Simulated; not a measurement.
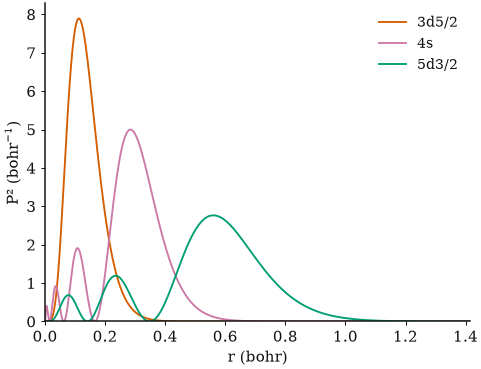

The plutonium ion Pu⁴⁹⁺; electrons: [Kr] 4d8 5d1 (4d3/2: 4, 4d5/2: 4, 5d3/2: 1). The calculation used the in-house radial solver at this level: Dirac Kohn-Sham, PBE, spin-unpolarised, spherical densities, finite nucleus.

The plot shows the radial probability densities P² (large components) of 3d5/2, 5d3/2 and 4s.

Question: What does the plot show?

Answer: 3d5/2: outer maximum at 0.112 bohr, ⟨r⟩ = 0.135 bohr, 0 nodes, eigenvalue −6082 eV; 4s: outer maximum at 0.284 bohr, ⟨r⟩ = 0.290 bohr, 3 nodes, eigenvalue −3623 eV; 5d3/2: outer maximum at 0.560 bohr, ⟨r⟩ = 0.545 bohr, 2 nodes, eigenvalue −1688 eV.

Time and hardware: the run behind this took 0.1 s (wall time) on one thread (processor not recorded).
